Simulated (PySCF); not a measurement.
C5H3NO (SMILES N#CC1=CCC1=O)

Input file:

```
{"job": {"kind": "uv", "xc": "PBE0", "basis": "def2-SVPD", "nstates": 6, "ntriplets": 2}, "charge": 0, "multiplicity": 1}
N      3.266037     0.503884     0.152761
C      2.134227     0.317663     0.131134
C      0.752383     0.102707     0.070277
C     -0.178830    -0.392001     0.914026
C     -1.340426    -0.222484    -0.029284
C     -0.277933     0.343969    -0.992947
O     -0.286669     0.781566    -2.098009
H     -0.130314    -0.778190     1.915552
H     -1.822403    -1.140791    -0.364185
H     -2.107189     0.488331     0.278147
```

Command:

```sh
OMP_NUM_THREADS=1 python probes_run.py task.json out
```

Geometry: GFN2-xTB.

Method: PySCF, PBE0/def2-SVPD, SCF density, gas phase.

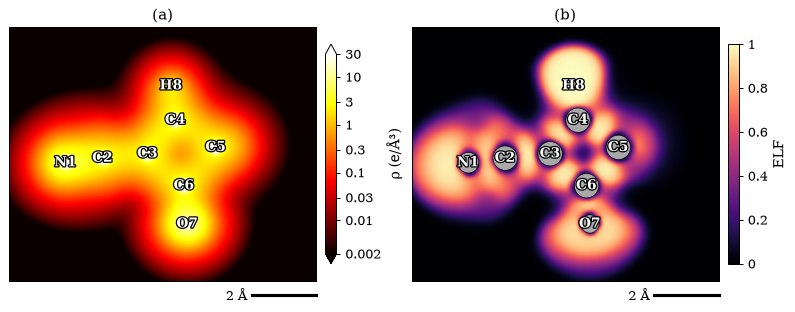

Figure 1. (a) total electron density; (b) electron localisation function on the plane of atoms C3, C6 and O7. Grey discs cover the atomic cores in the ELF map.

Describe what can be read from this map.

The section cuts through N, C, O and H sites.
C–N (1.15 Å): ρ is about 3.5 e/Å³ halfway; the ELF peaks at about 0.85 between the atoms (a short, multiple covalent bond).
C–O (1.19 Å): the density is about 3.5 e/Å³ at the midpoint; the ELF peaks at about 0.90 between the atoms (a multiple bond).
C–C (1.35 Å): ρ is about 2.2 e/Å³ halfway; the ELF peaks at about 0.90 between the atoms (localised, covalent bonding).
C–H (1.07 Å): ρ at the midpoint is about 2.1 e/Å³; the ELF climbs to about 1 towards the hydrogen, as it does in any bond to H: an ordinary covalent bond to hydrogen.
C–C (1.40 Å): the density is about 2 e/Å³ at the midpoint; the ELF peaks at about 0.95 between the atoms (a covalent bond).
The ELF also peaks beside O7 and N1, away from the bonds: lone-pair regions.

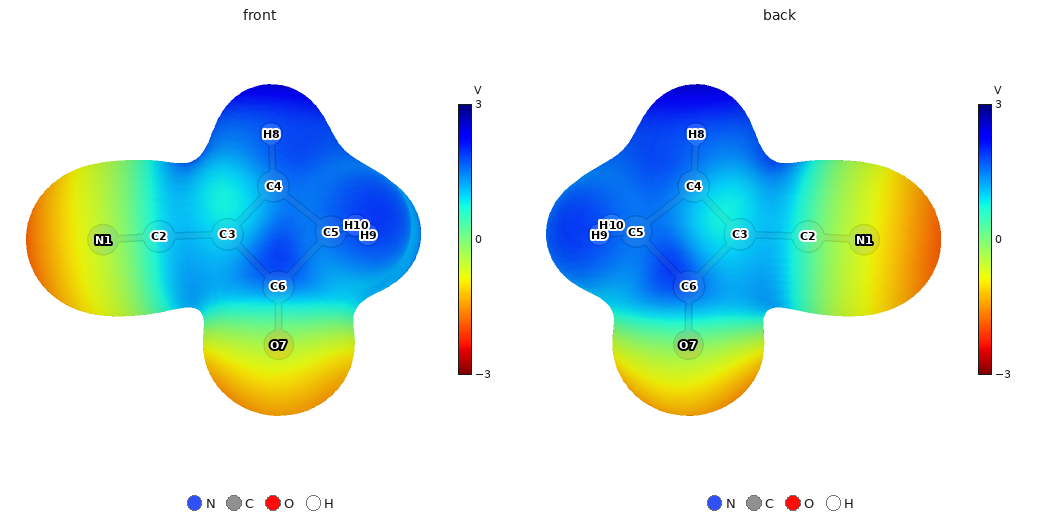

Figure 2. The electrostatic potential painted on the density surface at 0.004 e/bohr³, seen from the front and from behind; red is negative and blue positive.

Where is the surface potential most negative and most positive?

The most negative region (about −1.8 V) lies over N1, the most positive (about +2.5 V) over H8. N1 is a likely acceptor of a hydrogen bond.

Timing: the TDDFT PBE0/def2-SVPD run behind this (10 atoms in its input) took 16 s on one thread of Arm Neoverse V2, with a peak memory of 0.71 GiB. The host was shared with other jobs, which can slow a run.
